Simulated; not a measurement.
# CsCaF3: a trial structure relaxed

Where does CsCaF3 go from the start given, CeBPt3 type (P4mm, No. 99)?

Program: an electronic-structure code. Level of theory: DFT PBE, scalar-relativistic, plane waves, PAW. These are calculated values, not measurements.

## (1) The structure to begin with

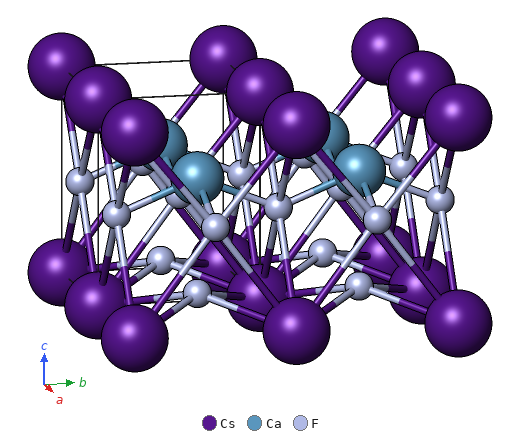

The starting structure, seen slightly off an axis (caesium purple, calcium blue, fluorine light blue). 2×2×1 cells are drawn. Atoms on the faces are drawn again on the opposite ones.

As a file:

```cif
data_structure
_symmetry_space_group_name_H-M 'P4mm'
_symmetry_Int_Tables_number 99
_cell_length_a 4.1661
_cell_length_b 4.1661
_cell_length_c 5.2805
_cell_angle_alpha 90.000
_cell_angle_beta 90.000
_cell_angle_gamma 90.000
_cell_volume 91.65
loop_
_atom_site_label
_atom_site_type_symbol
_atom_site_symmetry_multiplicity
_atom_site_Wyckoff_symbol
_atom_site_fract_x
_atom_site_fract_y
_atom_site_fract_z
_atom_site_occupancy
Cs1 Cs 1 a 0.00000 0.00000 0.00000 1
Ca1 Ca 1 b 0.50000 0.50000 0.68000 1
F1 F 1 b 0.50000 0.50000 0.12010 1
F2 F 2 c 0.00000 0.50000 0.52090 1
```

## (2) A first look at the start

Input file input.yaml:

```yaml
crystal:
  lattice:
    - [4.1661053688, 0.0, 0.0]
    - [0.0, 4.1661053688, 0.0]
    - [0.0, 0.0, 5.2805195416]
  atoms:
    - { symbol: Cs, position: [0.0, 0.0, 0.0] }
    - { symbol: Ca, position: [0.5, 0.5, 0.68] }
    - { symbol: F, position: [0.5, 0.5, 0.1201] }
    - { symbol: F, position: [0.0, 0.5, 0.5209] }
    - { symbol: F, position: [0.5, 0.0, 0.5209] }
basis:
  ecutwfc: 420
kpoints:
  mp_grid: { grid: [4, 4, 4] }
hamiltonian:
  xc: pbe
scf:
  occupations: { method: gaussian, width: 0.1 }
  lower_state_search: "off"
output:
  forces: true
  stress: true
  eigenvalues: true
```

The run is started by

```sh
$ dft run input.yaml --threads 1 --pin off --max-ram 2560MiB --backend cpu --events-out ev --progress --plain --runs-dir out
```

The program printed, shortened:

```text
Warning: RAYON_NUM_THREADS=1 ignored (pool sized by the plan → 1); use --threads N
[...]
Pseudopotentials: kind: paw
Pseudopotential: Cs, paw, valence charge 9, recommended cutoff 420 eV (normal), Cs.paw
Pseudopotential: Ca, paw, valence charge 10, recommended cutoff 420 eV (normal), Ca.paw
Pseudopotential: F, paw, valence charge 7, recommended cutoff 420 eV (normal), F.paw
Functional definition: PBE
[...]
Crystal: 5 atoms, lattice volume = 91.651 Å³
Basis set: ecut = 420 eV, 1785 PW (Γ), exchange–correlation on 60×60×72 points (8 copies of the dense FFT grid, shifted against one another)
Bands: 25, of which v1, the nominal top of the filled ones, is band 20 counted from 1 (19 counted from 0)
Symmetry: 8 space group operations
[...]
SCF converged after 8 iterations
Free energy (F): -9919.959751 eV
[...]
E sigma→0 (E₀):  -9919.959751 eV
Fermi energy:    6.497336 eV
[...]
--- Forces (eV/Å), atoms counted from 1 ---
  atom   1  Cs     0.00000000     0.00000000     1.45458806
  atom   2  Ca     0.00000000     0.00000000    -2.20206771
  atom   3  F      0.00000000     0.00000000    -1.40418439
  atom   4  F     -0.00000000     0.00000000     1.07584641
  atom   5  F      0.00000000     0.00000000     1.07584641
[...]
--- Stress (GPa, compression-positive) ---
        5.547487       0.000000      -0.000000
        0.000000       5.547487       0.000000
       -0.000000       0.000000      -6.938704
  P = ⅓ Tr σ = 1.3854 GPa (13.854 kbar)
--- Band table (eV; the first three rows and the last of 18) ---
[... band rows left out ...]
[...]
```

Run time: 4.4 s. Hardware: 1 thread of Arm Neoverse V1, shared host; peak memory 0.31 GiB.

Read-out: pressure 1.4 GPa, largest force 2.20 eV/Å, gap on this mesh 5.90 eV. Stress or forces are large, so a loose relaxation on a coarse mesh comes first.

## (3) Rough relaxation on the coarse mesh

input.yaml: that of step 2 with these lines changed.

```diff
@@ -24 +24,6 @@
   eigenvalues: true
+relax:
+  adjacent_minimum: "off"
+  f_tol: 0.04
+  max_steps: 70
+  cell: { stress_tol: 0.4 }
```

The run is started by

```sh
$ dft run input.yaml --threads 1 --pin off --max-ram 2560MiB --backend cpu --events-out ev --progress --plain --runs-dir out
```

The program printed:

```text
Warning: RAYON_NUM_THREADS=1 ignored (pool sized by the plan → 1); use --threads N
Engine: dft, aarch64-unknown-linux-gnu
Pseudopotentials: kind: paw
Pseudopotential: Cs, paw, valence charge 9, recommended cutoff 420 eV (normal), Cs.paw
Pseudopotential: Ca, paw, valence charge 10, recommended cutoff 420 eV (normal), Ca.paw
Pseudopotential: F, paw, valence charge 7, recommended cutoff 420 eV (normal), F.paw
Functional definition: PBE
  parameter kappa = 0.804
  parameter beta = 0.06672455060314922
  exchange = pbe_x(kappa = kappa, mu = beta*pi^2/3)
  correlation = pbe_c(beta = beta)
Crystal: 5 atoms, lattice volume = 91.651 Å³
Basis set: ecut = 420 eV, 1785 PW (Γ), exchange–correlation on 60×60×72 points (8 copies of the dense FFT grid, shifted against one another)
Bands: 25, of which v1, the nominal top of the filled ones, is band 20 counted from 1 (19 counted from 0)
Symmetry: 8 space group operations
Space group: P4mm (ITA 99), of the structure as read, at distance tolerance 4.5e-5 Å
k-points: 18 of 64 (time reversal used)
Non-local potential: Cs, projectors of the file, l = 0: 3, l = 1: 2, l = 2: 2, l = 3: 2
Non-local potential: Ca, projectors of the file, l = 0: 3, l = 1: 2, l = 2: 2
Non-local potential: F, projectors of the file, l = 0: 2, l = 1: 2, l = 2: 1
PAW form: soft (Blöchl's): semilocal exchange-correlation on the pseudo side does not see the compensation charge
PAW one-centre angular grid: Cs, 194 points (default); XC on 64 Gauss nodes
PAW one-centre angular grid: Ca, 110 points (default); XC on 64 Gauss nodes
PAW one-centre angular grid: F, 110 points (default); XC on 64 Gauss nodes
Initial density: superposition of atomic densities (neutral atoms: chi_scale 0, normalization atom), corrected by the library's trained network
Initial wavefunctions: pseudopotential atomic-orbital guess
Functional: x = pbe(κ = 0.804, μ = 0.2195149727645171), c = pbe(β = 0.06672455060314922)
SCF iter   1: F=—  HF=-9919.962117 eV  |F-HF|=—  |Δ(HF+E_count)|=         —  Δρ=2.20e-3  dr2=8.61e-3  ethr=1.77e-3  ⟨swp⟩=7.8  Hψ=2405  notcnv=0
preconditioner: auto → Resta (q_TF=auto, 2.376 Å⁻¹)  ε∞=3.2  [insulator: Δε(μ)=5.994 eV  Ē_g=15.944 eV  σ=0.100 eV  W_gap=1.00  n_scr=18 (ndim 8)  ℏωp=23.9 eV  f_vac=0.024  D(μ)=0.00/eV (n_scr^D=0)  ε∞_Penn≈3.2]
SCF iter   2: F=—  HF=-9919.960558 eV  |F-HF|=—  |Δ(HF+E_count)|=   1.56e-3  Δρ=1.23e-3  dr2=2.83e-3  ethr=2.15e-5  ⟨swp⟩=2.4  Hψ=938  notcnv=0
SCF iter   3: F=—  HF=-9919.959895 eV  |F-HF|=—  |Δ(HF+E_count)|=   6.63e-4  Δρ=8.59e-4  dr2=8.28e-4  ethr=7.08e-6  ⟨swp⟩=2.0  Hψ=656  notcnv=0  defer=2
SCF iter   4: F=—  HF=-9919.959662 eV  |F-HF|=—  |Δ(HF+E_count)|=   2.33e-4  Δρ=2.08e-4  dr2=6.17e-5  ethr=2.07e-6  ⟨swp⟩=2.0  Hψ=650  notcnv=0  defer=2
SCF iter   5: F=—  HF=-9919.959752 eV  |F-HF|=—  |Δ(HF+E_count)|=   9.02e-5  Δρ=1.12e-4  dr2=8.82e-6  ethr=1.54e-7  ⟨swp⟩=2.1  Hψ=738  notcnv=0  defer=2
SCF iter   6: F=—  HF=-9919.959751 eV  |F-HF|=—  |Δ(HF+E_count)|=   4.38e-7  Δρ=6.15e-5  dr2=2.35e-6  ethr=2.20e-8  ⟨swp⟩=2.0  Hψ=746  notcnv=0  defer=2
SCF iter   7: F=—  HF=-9919.959751 eV  |F-HF|=—  |Δ(HF+E_count)|=   4.11e-7  Δρ=1.33e-5  dr2=1.25e-7  ethr=5.89e-9  ⟨swp⟩=2.1  Hψ=736  notcnv=0  defer=2
SCF iter   8: F=-9919.959751 eV  HF=-9919.959751 eV  |F-HF|=4.01e-9  |Δ(HF+E_count)|=   8.86e-8  Δρ=2.84e-6  dr2=6.74e-9  ethr=2.50e-10  ⟨swp⟩=8.4  Hψ=2159  notcnv=0
SCF 1 converged in 8 iterations: F = -9919.959751 eV  dr2 = 6.74e-9
relax step   1: F+E_penalty+E_count = -9919.95975118 eV  Δ(F+E_penalty+E_count) = +0.000e0 eV  max|allowed force component| = 2.202e0 eV/Å  Δτ_max = 0.0000 Å  P = +1.385 GPa  Ω = 91.651 Å³  (8 SCF iters, dr2 threshold 1.00e-7 eV, accepted)
Crystal: 5 atoms, lattice volume = 94.782 Å³
Basis set: ecut = 420 eV, 1857 PW (Γ), exchange–correlation on 60×60×72 points (8 copies of the dense FFT grid, shifted against one another)
Initial density: handed on by an earlier stage of this run
Initial wavefunctions: those handed on with the density
iter 1 solved again at ethr=2.74e-3 eV; its pass at ethr=3.10e-3 eV (dr2=1.10e0 eV) is discarded
SCF iter   1: F=—  HF=-9921.347527 eV  |F-HF|=—  |Δ(HF+E_count)|=         —  Δρ=2.88e-2  dr2=1.10e0  ethr=2.74e-3  ⟨swp⟩=1.0  Hψ=2888  notcnv=0
preconditioner: auto → Resta (q_TF=auto, 2.363 Å⁻¹)  ε∞=3.0  [insulator: Δε(μ)=6.472 eV  Ē_g=16.528 eV  σ=0.100 eV  W_gap=1.00  n_scr=18 (ndim 8)  ℏωp=23.5 eV  f_vac=0.026  D(μ)=0.00/eV (n_scr^D=0)  ε∞_Penn≈3.0]
SCF iter   2: F=—  HF=-9921.002578 eV  |F-HF|=—  |Δ(HF+E_count)|=   3.45e-1  Δρ=1.17e-2  dr2=1.79e-1  ethr=2.74e-3  ⟨swp⟩=2.5  Hψ=809  notcnv=0
SCF iter   3: F=—  HF=-9920.943590 eV  |F-HF|=—  |Δ(HF+E_count)|=   5.90e-2  Δρ=4.36e-3  dr2=1.38e-2  ethr=4.48e-4  ⟨swp⟩=2.6  Hψ=843  notcnv=0  defer=18
SCF iter   4: F=—  HF=-9920.940256 eV  |F-HF|=—  |Δ(HF+E_count)|=   3.33e-3  Δρ=1.53e-3  dr2=1.54e-3  ethr=3.46e-5  ⟨swp⟩=2.0  Hψ=741  notcnv=0  defer=18
SCF iter   5: F=—  HF=-9920.940090 eV  |F-HF|=—  |Δ(HF+E_count)|=   1.66e-4  Δρ=3.30e-4  dr2=9.56e-5  ethr=3.84e-6  ⟨swp⟩=2.1  Hψ=649  notcnv=0  defer=18
SCF iter   6: F=—  HF=-9920.940143 eV  |F-HF|=—  |Δ(HF+E_count)|=   5.24e-5  Δρ=1.71e-4  dr2=1.76e-5  ethr=2.39e-7  ⟨swp⟩=2.0  Hψ=720  notcnv=0  defer=18
SCF iter   7: F=—  HF=-9920.940145 eV  |F-HF|=—  |Δ(HF+E_count)|=   2.29e-6  Δρ=6.25e-5  dr2=1.97e-6  ethr=4.40e-8  ⟨swp⟩=2.0  Hψ=748  notcnv=0  defer=18
SCF iter   8: F=-9920.940147 eV  HF=-9920.940146 eV  |F-HF|=1.36e-7  |Δ(HF+E_count)|=   1.36e-6  Δρ=1.17e-5  dr2=9.43e-8  ethr=1.25e-9  ⟨swp⟩=9.7  Hψ=2147  notcnv=0
SCF 2 converged in 8 iterations: F = -9920.940147 eV  dr2 = 9.43e-8
relax step   2: F+E_penalty+E_count = -9920.94014651 eV  Δ(F+E_penalty+E_count) = -9.804e-1 eV  max|allowed force component| = 1.155e0 eV/Å  Δτ_max = 0.1921 Å  P = +1.306 GPa  Ω = 94.782 Å³  energy of the carried Pulay correction = -7.324e-3 eV  (8 SCF iters, dr2 threshold 5.00e-7 eV, accepted)
Crystal: 5 atoms, lattice volume = 97.144 Å³
Basis set: ecut = 420 eV, 1953 PW (Γ), exchange–correlation on 60×60×72 points (8 copies of the dense FFT grid, shifted against one another)
iter 1 solved again at ethr=2.03e-3 eV; its pass at ethr=3.10e-3 eV (dr2=8.14e-1 eV) is discarded
SCF iter   1: F=—  HF=-9921.688025 eV  |F-HF|=—  |Δ(HF+E_count)|=         —  Δρ=2.36e-2  dr2=8.20e-1  ethr=2.03e-3  ⟨swp⟩=1.0  Hψ=2977  notcnv=0
preconditioner: auto → Resta (q_TF=auto, 2.353 Å⁻¹)  ε∞=3.0  [insulator: Δε(μ)=6.468 eV  Ē_g=16.600 eV  σ=0.100 eV  W_gap=1.00  n_scr=18 (ndim 8)  ℏωp=23.2 eV  f_vac=0.036  D(μ)=0.00/eV (n_scr^D=0)  ε∞_Penn≈3.0]
SCF iter   2: F=—  HF=-9921.429213 eV  |F-HF|=—  |Δ(HF+E_count)|=   2.59e-1  Δρ=9.35e-3  dr2=1.29e-1  ethr=2.03e-3  ⟨swp⟩=2.4  Hψ=811  notcnv=0
SCF iter   3: F=—  HF=-9921.386579 eV  |F-HF|=—  |Δ(HF+E_count)|=   4.26e-2  Δρ=3.37e-3  dr2=9.14e-3  ethr=3.23e-4  ⟨swp⟩=2.3  Hψ=838  notcnv=0  defer=18
SCF iter   4: F=—  HF=-9921.384399 eV  |F-HF|=—  |Δ(HF+E_count)|=   2.18e-3  Δρ=1.40e-3  dr2=1.35e-3  ethr=2.28e-5  ⟨swp⟩=2.0  Hψ=735  notcnv=0  defer=18
SCF iter   5: F=—  HF=-9921.384188 eV  |F-HF|=—  |Δ(HF+E_count)|=   2.11e-4  Δρ=2.82e-4  dr2=7.50e-5  ethr=3.36e-6  ⟨swp⟩=2.0  Hψ=729  notcnv=0  defer=18
SCF iter   6: F=—  HF=-9921.384634 eV  |F-HF|=—  |Δ(HF+E_count)|=   4.46e-4  Δρ=1.09e-4  dr2=7.89e-6  ethr=1.88e-7  ⟨swp⟩=2.2  Hψ=746  notcnv=0  defer=18
SCF iter   7: F=—  HF=-9921.384636 eV  |F-HF|=—  |Δ(HF+E_count)|=   2.76e-6  Δρ=6.56e-5  dr2=2.50e-6  ethr=1.97e-8  ⟨swp⟩=2.0  Hψ=774  notcnv=0  defer=18
SCF iter   8: F=-9921.384637 eV  HF=-9921.384636 eV  |F-HF|=7.66e-8  |Δ(HF+E_count)|=   3.91e-8  Δρ=1.07e-5  dr2=9.63e-8  ethr=1.25e-9  ⟨swp⟩=8.9  Hψ=2288  notcnv=0
SCF 3 converged in 8 iterations: F = -9921.384637 eV  dr2 = 9.63e-8
relax step   3: F+E_penalty+E_count = -9921.38463652 eV  Δ(F+E_penalty+E_count) = -4.445e-1 eV  max|allowed force component| = 6.166e-1 eV/Å  Δτ_max = 0.1953 Å  P = +0.148 GPa  Ω = 97.144 Å³  energy of the carried Pulay correction = -1.269e-2 eV  (8 SCF iters, dr2 threshold 5.00e-7 eV, accepted)
[... from here on, the SCF cycles and remarks between the steps are left out ...]
relax step   4: F+E_penalty+E_count = -9921.53905841 eV  Δ(F+E_penalty+E_count) = -1.544e-1 eV  max|allowed force component| = 4.011e-1 eV/Å  Δτ_max = 0.1400 Å  P = -0.323 GPa  Ω = 95.982 Å³  energy of the carried Pulay correction = -1.007e-2 eV  (8 SCF iters, dr2 threshold 5.00e-7 eV, accepted)
relax step   5: F+E_penalty+E_count = -9921.59342226 eV  Δ(F+E_penalty+E_count) = -5.436e-2 eV  max|allowed force component| = 1.636e-1 eV/Å  Δτ_max = 0.0749 Å  P = +1.165 GPa  Ω = 92.351 Å³  energy of the carried Pulay correction = -1.659e-3 eV  (8 SCF iters, dr2 threshold 5.00e-7 eV, accepted)
relax step   6: F+E_penalty+E_count = -9921.59788093 eV  Δ(F+E_penalty+E_count) = -4.459e-3 eV  max|allowed force component| = 1.981e-1 eV/Å  Δτ_max = 0.0352 Å  P = -0.208 GPa  Ω = 94.235 Å³  energy of the carried Pulay correction = -6.062e-3 eV  (6 SCF iters, dr2 threshold 5.00e-7 eV, accepted)
relax step   7: F+E_penalty+E_count = -9921.60767388 eV  Δ(F+E_penalty+E_count) = -9.793e-3 eV  max|allowed force component| = 8.240e-3 eV/Å  Δτ_max = 0.0472 Å  P = +0.067 GPa  Ω = 93.950 Å³  energy of the carried Pulay correction = -5.402e-3 eV  (6 SCF iters, dr2 threshold 5.00e-7 eV, accepted)
relax step   8: F+E_penalty+E_count = -9921.67822651 eV  Δ(F+E_penalty+E_count) = -7.055e-2 eV  max|allowed force component| = 8.103e-3 eV/Å  Δτ_max = 0.0000 Å  P = +1.172 GPa  Ω = 93.950 Å³  stress off target by 1.79e0 GPa  SCF on the basis re-selected at this cell (its energy is not comparable with the rows above)  (7 SCF iters)
relax step   9: F+E_penalty+E_count = -9921.68953528 eV  Δ(F+E_penalty+E_count) = -1.131e-2 eV  max|allowed force component| = 1.636e-3 eV/Å  Δτ_max = 0.0055 Å  P = +0.238 GPa  Ω = 95.555 Å³  energy of the carried Pulay correction = -4.057e-3 eV  (6 SCF iters, dr2 threshold 5.00e-7 eV, accepted)
relax step  10: F+E_penalty+E_count = -9921.69430820 eV  Δ(F+E_penalty+E_count) = -4.773e-3 eV  max|allowed force component| = 1.650e-3 eV/Å  Δτ_max = 0.0000 Å  P = +0.271 GPa  Ω = 95.555 Å³  stress off target by 4.37e-1 GPa  SCF on the basis re-selected at this cell (its energy is not comparable with the rows above)  (4 SCF iters)
relax step  11: F+E_penalty+E_count = -9921.69427607 eV  Δ(F+E_penalty+E_count) = +3.212e-5 eV  max|allowed force component| = 2.916e-4 eV/Å  Δτ_max = 0.0011 Å  P = +0.015 GPa  Ω = 96.047 Å³  energy of the carried Pulay correction = -1.143e-3 eV  (5 SCF iters, dr2 threshold 4.77e-7 eV, accepted)
iter 1 solved again at ethr=9.29e-8 eV; its pass at ethr=3.10e-3 eV (dr2=3.72e-5 eV) is discarded
SCF iter   1: F=—  HF=-9921.696435 eV  |F-HF|=—  |Δ(HF+E_count)|=         —  Δρ=6.23e-5  dr2=5.77e-7  ethr=9.29e-8  ⟨swp⟩=4.1  Hψ=3833  notcnv=0
preconditioner: auto → Resta (q_TF=auto, 2.358 Å⁻¹)  ε∞=3.0  [insulator: Δε(μ)=6.928 eV  Ē_g=16.634 eV  σ=0.100 eV  W_gap=1.00  n_scr=18 (ndim 8)  ℏωp=23.4 eV  f_vac=0.034  D(μ)=0.00/eV (n_scr^D=0)  ε∞_Penn≈3.0]
SCF iter   2: F=—  HF=-9921.695481 eV  |F-HF|=—  |Δ(HF+E_count)|=   9.54e-4  Δρ=2.80e-5  dr2=1.94e-7  ethr=1.44e-9  ⟨swp⟩=3.0  Hψ=867  notcnv=0
SCF iter   3: F=—  HF=-9921.695483 eV  |F-HF|=—  |Δ(HF+E_count)|=   1.51e-6  Δρ=1.43e-5  dr2=3.51e-8  ethr=4.86e-10  ⟨swp⟩=2.2  Hψ=628  notcnv=0
SCF iter   4: F=—  HF=-9921.695483 eV  |F-HF|=—  |Δ(HF+E_count)|=   3.90e-7  Δρ=5.60e-6  dr2=1.10e-8  ethr=8.77e-11  ⟨swp⟩=2.2  Hψ=781  notcnv=0
SCF iter   5: F=-9921.695483 eV  HF=-9921.695483 eV  |F-HF|=3.40e-9  |Δ(HF+E_count)|=   7.26e-8  Δρ=1.37e-6  dr2=7.52e-10  ethr=8.00e-12  ⟨swp⟩=3.6  Hψ=1748  notcnv=0
SCF 12 converged in 5 iterations: F = -9921.695483 eV  dr2 = 7.52e-10
relax step  12: F+E_penalty+E_count = -9921.69548347 eV  Δ(F+E_penalty+E_count) = -1.207e-3 eV  max|allowed force component| = 2.796e-4 eV/Å  Δτ_max = 0.0000 Å  P = +0.023 GPa  Ω = 96.047 Å³  stress off target by 4.45e-2 GPa  SCF on the basis re-selected at this cell (its energy is not comparable with the rows above)  (5 SCF iters)
basis re-selected at this cell: Δ(F+E_penalty+E_count) = -1.207e-3 eV, ΔP = +0.008 GPa vs the last step (what re-selecting the basis moved, of the pressure what is left beyond the Pulay correction that the steps carried, after the strain that the cell walked since its last selection, with what the two solves' SCF thresholds leave and, on support functions, any second-order correction that the steps lacked; it is no measure of the basis error at this ecutwfc). This SCF's stress stands 4.45e-2 GPa from its target on what of the cell is left free (relax.cell.stress_tol is 4.00e-1 GPa) and its largest allowed force component is 2.80e-4 eV/Å (relax.f_tol is 4.00e-2 eV/Å): within both
SCF converged after 5 iterations
Free energy (F): -9921.695483 eV
Harris-Foulkes:  -9921.695483 eV  (|F-HF|=3.40e-9)
Internal energy: -9921.695483 eV  (E = F + TS)
E sigma→0 (E₀):  -9921.695483 eV
Fermi energy:    5.822606 eV
--- Per-component energies (eV) ---
  E_band       = -265.284246
  E_kinetic    = 1042.683861
  E_local      = -2927.137279  (includes V_loc(G=0)·N_el)
  E_nonlocal   = 313.465271
  E_hartree    = 1098.748322
  E_xc         = -554.358719
  E_vxc        = -608.794543  (∫ρ·V_xc dr)
  E_paw        = -6526.301881  (= ΣΔE_a)
  E_vpaw       = -283.004910  (= ΣTr[D̂ρ^β])
  E_aug_tail   = 0.006191  (compensation charges beyond the density's cutoff)
  E_ewald      = -2368.801250
  E_smearing   = -0.000000  (= −TS)
  E_closure    = -0.000000  (closes the sum)
  Σ components = -9921.695483   (vs F -9921.695483, Δ=0.00e0)
--- Forces (eV/Å), atoms counted from 1 ---
  atom   1  Cs     0.00000000     0.00000000    -0.00028515
  atom   2  Ca    -0.00000000    -0.00000000     0.00007748
  atom   3  F     -0.00000000    -0.00000000     0.00007951
  atom   4  F     -0.00000000    -0.00000000     0.00005015
  atom   5  F     -0.00000000     0.00000000     0.00005015
  max |Σ_I F_I| component: 2.79e-5 eV/Å
--- Stress (GPa, compression-positive) ---
        0.044548      -0.000000       0.000000
       -0.000000       0.044548       0.000000
        0.000000       0.000000      -0.020864
  P = ⅓ Tr σ = 0.0227 GPa (0.227 kbar)
--- Band table (eV; the first three rows and the last of 18) ---
  k-point 0: bands = ["-33.5467", "-16.8259", "-16.6454", "-16.6418", "-15.0185", "-14.6428", "-14.6428", "-14.6423", "-1.9874", "-1.9855", "-1.9855", "1.6977", "1.6977", "1.6981", "2.0007", "2.0031", "2.0031", "2.3040", "2.3052", "2.3052", "9.2856", "10.4620", "10.4644", "10.7928", "10.7928"]
  k-point 1: bands = ["-33.5451", "-16.9491", "-16.7297", "-16.6444", "-15.0429", "-14.6412", "-14.6412", "-14.3090", "-2.0273", "-1.9332", "-1.9332", "1.3761", "1.6483", "1.6483", "1.9324", "1.9557", "1.9557", "1.9654", "2.2198", "2.2198", "10.0753", "10.8696", "10.9724", "11.1955", "11.1955"]
  k-point 2: bands = ["-33.5435", "-17.1191", "-16.7241", "-16.6433", "-15.0666", "-14.6395", "-14.6395", "-14.0199", "-2.0667", "-1.8781", "-1.8781", "1.0281", "1.5597", "1.5597", "1.7107", "1.8668", "1.9805", "1.9805", "2.1027", "2.1027", "10.9296", "11.1940", "11.3964", "11.7403", "11.7403"]
  k-point 17: bands = ["-33.5372", "-17.1016", "-17.1016", "-17.0927", "-15.0527", "-14.0166", "-14.0115", "-14.0115", "-2.3930", "-2.3930", "-2.3911", "0.6924", "1.1627", "1.1682", "1.8410", "1.8460", "1.8460", "2.3576", "2.3581", "2.3581", "11.1866", "11.1866", "11.1879", "12.2148", "12.2148"]
--- Relaxed structure (9 steps of the walk, 9 accepted, 3 SCFs on fresh bases) ---
  F+E_penalty+E_count = -9921.69548347 eV   max|allowed force component| = 2.796e-4 eV/Å   (the final SCF, on the basis selected at the relaxed cell)
  cell:  # Å, volume = 96.0470 Å³
    - [4.578080690047447, -3.5592214757695984e-34, -2.491455033038719e-33]
    - [-3.5592214757695984e-34, 4.578080690047447, 0.0]
    - [-3.157907883824868e-33, 0.0, 4.582653405944234]
  atoms:
    - { symbol: Cs, position: [4.900225895243013e-34, 5.662313348414832e-84, 0.06841586693805493] }
    - { symbol: Ca, position: [0.5, 0.5, 0.5683755084897768] }
    - { symbol: F, position: [0.5, 0.5, 0.06837236018467038] }
    - { symbol: F, position: [3.3400124616161096e-34, 0.5, 0.568368132193749] }
    - { symbol: F, position: [0.5, 3.048016433890827e-68, 0.568368132193749] }
```

Run time: 58 s. Hardware: 1 thread of Arm Neoverse V1, shared host; peak memory 0.34 GiB.

The steps of the relaxation:

| step | energy from step 1 (eV/cell) | largest force component (eV/Å) | pressure (GPa) | volume (Å³) |
| --- | --- | --- | --- | --- |
| 1 | 0.0000 | 2.2021 | 1.39 | 91.65 |
| 2 | -0.9804 | 1.1549 | 1.31 | 94.78 |
| 3 | -1.4249 | 0.6166 | 0.15 | 97.14 |
| 4 | -1.5793 | 0.4011 | -0.32 | 95.98 |
| 5 | -1.6337 | 0.1636 | 1.16 | 92.35 |
| 6 | -1.6381 | 0.1981 | -0.21 | 94.24 |
| 7 | -1.6479 | 0.0082 | 0.07 | 93.95 |
| 8 | -1.7185 | 0.0081 | 1.17 | 93.95 |
| 9 | -1.7298 | 0.0016 | 0.24 | 95.56 |
| 10 | -1.7346 | 0.0016 | 0.27 | 95.56 |
| 11 | -1.7345 | 0.0003 | 0.02 | 96.05 |
| 12 | -1.7357 | 0.0003 | 0.02 | 96.05 |

Step 1 is the start. Steps 8, 10, 12 each repeat the geometry before them on a plane-wave basis chosen anew, so the energy can jump there without any move.

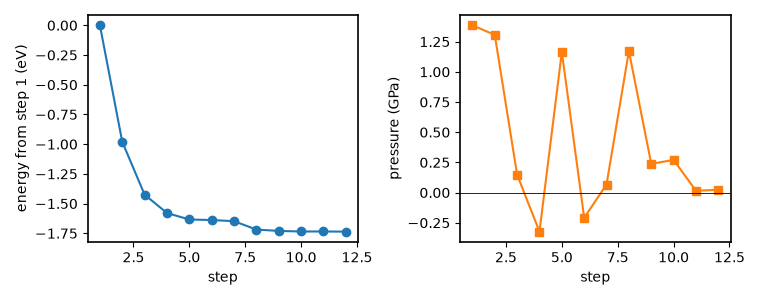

Energy and pressure along the relaxation.

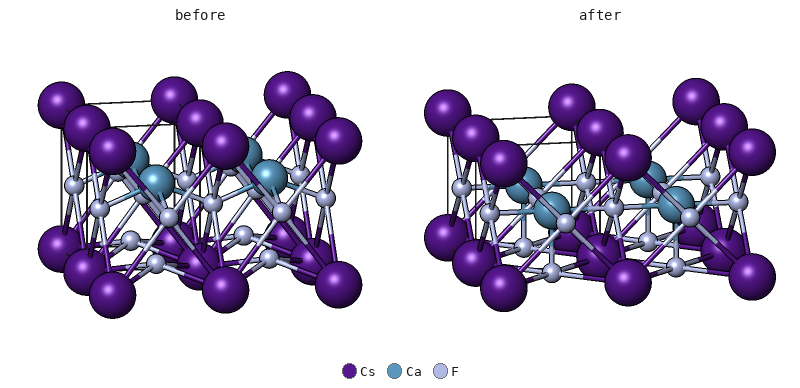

Before and after, at one scale.

|  | before | after | change |
| --- | --- | --- | --- |
| a (Å) | 4.166 | 4.578 | +9.9 % |
| b (Å) | 4.166 | 4.578 | +9.9 % |
| c (Å) | 5.281 | 4.583 | -13.2 % |
| volume (Å³/atom) | 18.33 | 19.21 | +4.8 % |
| shortest distance (Å) | 2.246 | 2.289 | +1.9 % |
| space group (0.01 Å) | P4mm | Pm-3m | changed |

[end of part 1 of 3]
